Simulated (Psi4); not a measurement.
## Geometry relaxation, with input and output: CClFGeN (part 1 of 2)

- system: CClFGeN, multiplicity 2, SMILES N#[C][Ge]([F])[Cl]
- method: MP2/def2-SVP, UHF (Psi4 1.11)

The run did not end well. The geometry comes from this level: PBE0-D4/def2-TZVP.

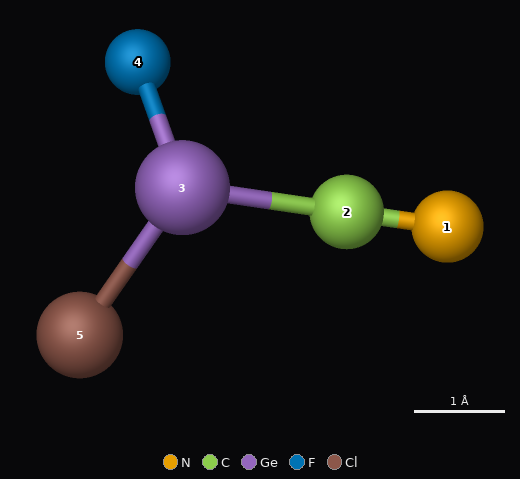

**Figure 1.** The structure as given in the input (ball-and-stick view, seen on its broad side; atoms are numbered from 1 in the order of the input). Sticks mark near contacts. Bond lengths as drawn: Cl–Ge 2.13 Å, C–Ge 1.93 Å, C–N 1.15 Å and F–Ge 1.73 Å.

What the run reported

- outcome: not converged
- hardware: 1 thread of Intel Xeon (Granite Rapids), 64 GiB of memory available, shared host
- wall time: 86 s
- peak memory: 0.7 GiB

What went wrong

The run did not converge: “psi4.driver.p4util.exceptions.SCFConvergenceError: Could not converge SCF iterations in 100 iterations.” Its last values are not results.

Input file (cclfgen.py)
```python
import psi4

psi4.set_memory(1600000000)
psi4.set_num_threads(1)
psi4.core.set_output_file('cclfgen.out', False)

molecule = psi4.geometry("""
0 2
N      1.169800    -1.332900     1.557000
C      0.647700    -0.755000     0.707300
Ge    -0.063200     0.127200    -0.853400
F     -1.722100    -0.343000    -0.913400
Cl     0.017500     2.230100    -0.539000
""")

psi4.set_options({
    'basis': 'def2-SVP',
    'reference': 'uhf',
    'geom_maxiter': 60,
    'num_frozen_docc': 17,
    'soscf': True,
    'soscf_start_convergence': 0.001,
    'maxiter': 100,
})

result = psi4.optimize("mp2")
print(f'total energy {result:.8f} hartree = {result * 27.211386:.5f} eV')
print(molecule.to_string(dtype='xyz', units='Angstrom'))
for k, v in sorted(psi4.core.scalar_variables().items()):
    print(f'{k:45s} {v:18.10f}')
```

Launched with:
```bash
python cclfgen.py
```

Log
```
gradient() will perform analytic gradient computation.
    For method 'MP2', SCF Algorithm Type (re)set to DISK_DF.

   => Loading Basis Set <=

    Name: DEF2-SVP
    Role: ORBITAL
    Keyword: BASIS

         ---------------------------------------------------------
                                   SCF
                              UHF Reference
                        1 Threads,   1525 MiB Core
         ---------------------------------------------------------

  ==> Geometry <==

    Molecular point group: c1
    Full point group: C1

    Geometry (in Angstrom), charge = 0, multiplicity = 2:

       Center              X                  Y                   Z               Mass
    ------------   -----------------  -----------------  -----------------  -----------------
         N            1.251830632000    -1.678244999067     2.005337279894    14.003074004430
         C            0.729730632000    -1.100344999067     1.155637279894    12.000000000000
         GE           0.018830632000    -0.218144999067    -0.405062720106    73.921177761000
         F           -1.640069368000    -0.688344999067    -0.465062720106    18.998403162730
         CL           0.099530632000     1.884755000933    -0.090662720106    34.968852682000

  Running in c1 symmetry.

  Rotational constants: A =      0.12480  B =      0.06913  C =      0.04960 [cm^-1]
  Rotational constants: A =   3741.46464  B =   2072.56857  C =   1487.09486 [MHz]
  Nuclear repulsion =  409.391810612873996

  Charge       = 0
  Multiplicity = 2
  Electrons    = 71
  Nalpha       = 36
  Nbeta        = 35

  ==> Algorithm <==

  SCF Algorithm Type is DISK_DF.
  DIIS enabled.
  MOM disabled.
  Fractional occupation disabled.
  Guess Type is SAD.
  Energy threshold   = 1.00e-10
  Density threshold  = 1.00e-10
  Integral threshold = 1.00e-12

  ==> Primary Basis <==

  Basis Set: DEF2-SVP
    Blend: DEF2-SVP
    Number of shells: 38
    Number of basis functions: 92
    Number of Cartesian functions: 99
    Spherical Harmonics?: true
    Max angular momentum: 2

   => Loading Basis Set <=

    Name: (DEF2-SVP AUX)
    Role: JKFIT
    Keyword: DF_BASIS_SCF

  ==> Integral Setup <==

  ==> DiskDFJK: Density-Fitted J/K Matrices <==

    J tasked:                  Yes
    K tasked:                  Yes
    wK tasked:                  No
    Integrals threads:           1
    Memory [MiB]:             1144
    Algorithm:                Core
    Integral Cache:           SAVE
    Schwarz Cutoff:          1E-12
    Fitting Condition:       1E-10

   => Auxiliary Basis Set <=

  Basis Set: (DEF2-SVP AUX)
    Blend: DEF2-UNIVERSAL-JKFIT
    Number of shells: 173
    Number of basis functions: 623
    Number of Cartesian functions: 801
    Spherical Harmonics?: true
    Max angular momentum: 5

  Minimum eigenvalue in the overlap matrix is 4.0907263195E-03.
  Reciprocal condition number of the overlap matrix is 1.0647914159E-03.
    Using symmetric orthogonalization.

  ==> Pre-Iterations <==

  SCF Guess: Superposition of Atomic Densities via on-the-fly atomic UHF (no occupation information).

   -------------------------
    Irrep   Nso     Nmo
   -------------------------
     A         92      92
   -------------------------
    Total      92      92
   -------------------------

  ==> Iterations <==

                           Total Energy        Delta E     RMS |[F,P]|

   @DF-UHF iter SAD: -2721.10306759087598   -2.72110e+03   0.00000e+00
   @DF-UHF iter   1: -2725.09693734166285   -3.99387e+00   2.23995e-02 ADIIS/DIIS
   @DF-UHF iter   2: -2725.67959732789132   -5.82660e-01   1.68468e-02 ADIIS/DIIS
   @DF-UHF iter   3: -2726.08984260296120   -4.10245e-01   1.06804e-03 ADIIS/DIIS
   @DF-UHF iter   4: -2726.09623792635284   -6.39532e-03   4.55932e-04 ADIIS/DIIS
   @DF-UHF iter   5: -2726.09751772536447   -1.27980e-03   1.76837e-04 SOSCF, nmicro=5
   @DF-UHF iter   6: -2726.09818106319653   -6.63338e-04   1.80396e-05 SOSCF, nmicro=5
   @DF-UHF iter   7: -2726.09818900941991   -7.94622e-06   1.06764e-05 SOSCF, nmicro=5
   @DF-UHF iter   8: -2726.09819062372708   -1.61431e-06   8.31457e-06 SOSCF, nmicro=5
   @DF-UHF iter   9: -2726.09819141646221   -7.92735e-07   5.15314e-06 SOSCF, nmicro=5
[... 32 lines of further cycles ...]
   @DF-UHF iter  42: -2726.09819246283678   -4.54747e-13   9.42685e-10 SOSCF, nmicro=5
   @DF-UHF iter  43: -2726.09819246283678    0.00000e+00   5.28270e-10 SOSCF, nmicro=5
   @DF-UHF iter  44: -2726.09819246283814   -1.36424e-12   5.52638e-10 SOSCF, nmicro=5
   @DF-UHF iter  45: -2726.09819246283723    9.09495e-13   3.09362e-10 SOSCF, nmicro=5
   @DF-UHF iter  46: -2726.09819246283860   -1.36424e-12   3.23909e-10 SOSCF, nmicro=5
   @DF-UHF iter  47: -2726.09819246283678    1.81899e-12   1.81151e-10 SOSCF, nmicro=5
   @DF-UHF iter  48: -2726.09819246283632    4.54747e-13   1.89812e-10 SOSCF, nmicro=5
   @DF-UHF iter  49: -2726.09819246283769   -1.36424e-12   1.06066e-10 SOSCF, nmicro=5
   @DF-UHF iter  50: -2726.09819246283860   -9.09495e-13   1.11214e-10 SOSCF, nmicro=5
   @DF-UHF iter  51: -2726.09819246283587    2.72848e-12   6.20992e-11 SOSCF, nmicro=conv
  Energy and wave function converged.

  ==> Post-Iterations <==

   @Spin Contamination Metric:   7.938531580E-03
   @S^2 Expected:                7.500000000E-01
   @S^2 Observed:                7.579385316E-01
   @S   Expected:                5.000000000E-01
   @S   Observed:                5.000000000E-01

    Orbital Energies [Eh]
    ---------------------

    Alpha Occupied:

       1A   -405.325217     2A   -104.831587     3A    -52.248658
       4A    -46.350760     5A    -46.348830     6A    -46.348623
       7A    -26.300585     8A    -15.617384     9A    -11.294471
      10A    -10.594912    11A     -8.071487    12A     -8.066451
      13A     -8.066019    14A     -7.311939    15A     -5.291460
      16A     -5.286798    17A     -5.286171    18A     -1.772698
      19A     -1.763147    20A     -1.761252    21A     -1.758834
      22A     -1.758128    23A     -1.556964    24A     -1.239950
      25A     -1.133575    26A     -0.833000    27A     -0.711925
      28A     -0.678596    29A     -0.669002    30A     -0.613149
      31A     -0.574632    32A     -0.533127    33A     -0.514480
      34A     -0.507401    35A     -0.497855    36A     -0.419600

    Alpha Virtual:

      37A      0.073796    38A      0.084476    39A      0.178979
      40A      0.183761    41A      0.223917    42A      0.243937
      43A      0.337961    44A      0.408659    45A      0.466925
      46A      0.548698    47A      0.564502    48A      0.594885
      49A      0.614269    50A      0.700631    51A      0.733702
      52A      0.748300    53A      0.788424    54A      0.834196
      55A      0.862376    56A      0.914213    57A      1.008495
      58A      1.026900    59A      1.040846    60A      1.057266
      61A      1.103006    62A      1.125617    63A      1.142634
      64A      1.203563    65A      1.206585    66A      1.218656
      67A      1.398807    68A      1.500828    69A      1.554119
      70A      1.588631    71A      1.637306    72A      1.868767
      73A      1.874939    74A      1.953627    75A      1.970347
      76A      2.045633    77A      2.560653    78A      2.565497
      79A      2.639551    80A      2.657507    81A      2.749829
      82A      2.777012    83A      2.785296    84A      3.033160
      85A      3.197412    86A      3.207677    87A      3.453422
      88A      3.460798    89A      3.493550    90A      3.514487
      91A      3.683139    92A      3.869125

    Beta Occupied:

       1A   -405.322130     2A   -104.829909     3A    -52.246206
       4A    -46.348327     5A    -46.347994     6A    -46.347179
       7A    -26.296260     8A    -15.614672     9A    -11.292196
      10A    -10.593141    11A     -8.066791    12A     -8.065154
      13A     -8.063497    14A     -7.304050    15A     -5.285715
      16A     -5.284833    17A     -5.278755    18A     -1.770516
      19A     -1.761872    20A     -1.756214    21A     -1.755671
      22A     -1.754551    23A     -1.545101    24A     -1.232833
      25A     -1.119344    26A     -0.800082    27A     -0.690880
      28A     -0.664131    29A     -0.659110    30A     -0.594610
      31A     -0.556055    32A     -0.514297    33A     -0.510401
      34A     -0.498902    35A     -0.493197

    Beta Virtual:

      36A     -0.033148    37A      0.095250    38A      0.112169
      39A      0.194178    40A      0.203085    41A      0.247442
      42A      0.262001    43A      0.359334    44A      0.446357
      45A      0.481854    46A      0.577538    47A      0.592331
      48A      0.619986    49A      0.641009    50A      0.713454
      51A      0.735980    52A      0.752913    53A      0.795562
      54A      0.841138    55A      0.866385    56A      0.923117
      57A      1.014576    58A      1.029374    59A      1.053176
      60A      1.067735    61A      1.111969    62A      1.132795
      63A      1.156854    64A      1.206778    65A      1.213493
      66A      1.223212    67A      1.405771    68A      1.508589
      69A      1.558801    70A      1.597672    71A      1.641805
      72A      1.869243    73A      1.875196    74A      1.959999
      75A      1.977143    76A      2.051788    77A      2.567738
      78A      2.572285    79A      2.649707    80A      2.672607
      81A      2.761478    82A      2.792180    83A      2.796231
      84A      3.040615    85A      3.199911    86A      3.212934
      87A      3.457037    88A      3.464465    89A      3.501598
      90A      3.520451    91A      3.686711    92A      3.876557

    Final Occupation by Irrep:
              A
    DOCC [    35 ]
    SOCC [     1 ]
    NA   [    36 ]
    NB   [    35 ]

  @DF-UHF Final Energy: -2726.09819246283587

   => Energetics <=

    Nuclear Repulsion Energy =            409.3918106128739964
    One-Electron Energy =               -4607.7767590123066839
    Two-Electron Energy =                1472.2867559365968191
    Total Energy =                      -2726.0981924628358684

  UHF NO Occupations:
  HONO-2 :   34  A 1.9988671
  HONO-1 :   35  A 1.9978498
  HONO-0 :   36  A 1.0000000
  LUNO+0 :   37  A 0.0021502
  LUNO+1 :   38  A 0.0011329
  LUNO+2 :   39  A 0.0003396
  LUNO+3 :   40  A 0.0001314

Computation Completed

Properties will be evaluated at   0.000000,   0.000000,   0.000000 [a0]

Properties computed using the SCF density matrix

 Multipole Moments:

 ------------------------------------------------------------------------------------
     Multipole            Electronic (a.u.)      Nuclear  (a.u.)        Total (a.u.)
 ------------------------------------------------------------------------------------

 L = 1.  Multiply by 2.5417464519 to convert [e a0] to [Debye]
 Dipole X            :         -0.9712561            1.2758956            0.3046395
 Dipole Y            :         -0.6458099            0.9737854            0.3279755
 Dipole Z            :         -5.4247768            4.3130105           -1.1117663
 Magnitude           :                                                    1.1984980

 ------------------------------------------------------------------------------------

	total time  =         28 seconds =       0.47 minutes
  Constructing Basis Sets for DFOCC...

   => Loading Basis Set <=

    Name: (DEF2-SVP AUX)
    Role: JKFIT
    Keyword: DF_BASIS_SCF

   => Loading Basis Set <=

    Name: (DEF2-SVP AUX)
    Role: RIFIT
    Keyword: DF_BASIS_CC

  Module DFOCC Options:
  ----------------------------------------------------------------------------
  ACTIVE                        => (empty)
  BASIS_RELATIVISTIC            => (empty)
  BENCH                         => (empty)
  CC_DIIS_MAX_VECS              => (empty)
  CC_DIIS_MIN_VECS              => (empty)
  CC_LAMBDA                     => (empty)
  CC_MAXITER                    => (empty)
  CC_TYPE                       => (empty)
  CHOLESKY                      => (empty)
  CHOLESKY_TOLERANCE            => (empty)
  CI_TYPE                       => (empty)
  COMPUT_S2                     => (empty)
  CUBEPROP_BASIS_FUNCTIONS      => (empty)
  CUBEPROP_FILEPATH             => (empty)
  CUBEPROP_ISOCONTOUR_THRESHOLD => (empty)
  CUBEPROP_ORBITALS             => (empty)
  CUBEPROP_TASKS                => (empty)
  CUBIC_BASIS_TOLERANCE         => (empty)
  CUBIC_BLOCK_MAX_POINTS        => (empty)
  CUBIC_GRID_OVERAGE            => (empty)
  CUBIC_GRID_SPACING            => (empty)
  CUTOFF                        => (empty)
  DDX                           => (empty)
  DEBUG                         => (empty)
  DERTYPE                       => FIRST           !
  DF_BASIS_CC                   => (empty)
  DIE_IF_NOT_CONVERGED          => (empty)
  DKH_ORDER                     => (empty)
  DOCC                          => (empty)
  DO_DIIS                       => (empty)
  DO_LEVEL_SHIFT                => (empty)
  DO_SCS                        => FALSE           !
  DO_SOS                        => FALSE           !
  E3_SCALE                      => (empty)
  EKT_IP                        => (empty)
  EXTERNAL_POTENTIAL_SYMMETRY   => (empty)
  E_CONVERGENCE                 => 1e-08           !
  FREEZE_CORE                   => (empty)
  FREEZE_CORE_POLICY            => (empty)
  FROZEN_DOCC                   => (empty)
  FROZEN_UOCC                   => (empty)
  HESS_TYPE                     => (empty)
  INTEGRAL_CUTOFF               => (empty)
  INTEGRAL_PACKAGE              => (empty)
  LEVEL_SHIFT                   => (empty)
  LINEQ_SOLVER                  => (empty)
  LITERAL_CFOUR                 => (empty)
  LS_THC_BASIS_TOLERANCE        => (empty)
  LS_THC_DF                     => (empty)
  LS_THC_PRUNING_SCHEME         => (empty)
  LS_THC_RADIAL_POINTS          => (empty)
  LS_THC_SPHERICAL_POINTS       => (empty)
  LS_THC_S_EPSILON              => (empty)
  LS_THC_WEIGHTS_TOLERANCE      => (empty)
  MAT_NUM_COLUMN_PRINT          => (empty)
  MAX_MOGRAD_CONVERGENCE        => (empty)
  MAX_RADIAL_MOMENT             => (empty)
  MBIS_D_CONVERGENCE            => (empty)
  MBIS_MAXITER                  => (empty)
  MBIS_PRUNING_SCHEME           => (empty)
  MBIS_RADIAL_POINTS            => (empty)
  MBIS_SPHERICAL_POINTS         => (empty)
  MOLDEN_WITH_VIRTUAL           => (empty)
  MOLDEN_WRITE                  => (empty)
  MO_DIIS_NUM_VECS              => (empty)
  MO_MAXITER                    => (empty)
  MO_STEP_MAX                   => (empty)
  MP2_AMP_TYPE                  => (empty)
  MP2_OS_SCALE                  => (empty)
  MP2_SOS_SCALE                 => (empty)
  MP2_SOS_SCALE2                => (empty)
  MP2_SS_SCALE                  => (empty)
  MP2_TYPE                      => (empty)
  MP_TYPE                       => (empty)
  NAT_ORBS                      => FALSE           !
  NUM_FROZEN_DOCC               => 17              !
  NUM_FROZEN_UOCC               => (empty)
  NUM_GPUS                      => (empty)
  OCC_ORBS_PRINT                => (empty)
  OEPROP                        => (empty)
  OO_SCALE                      => (empty)
```
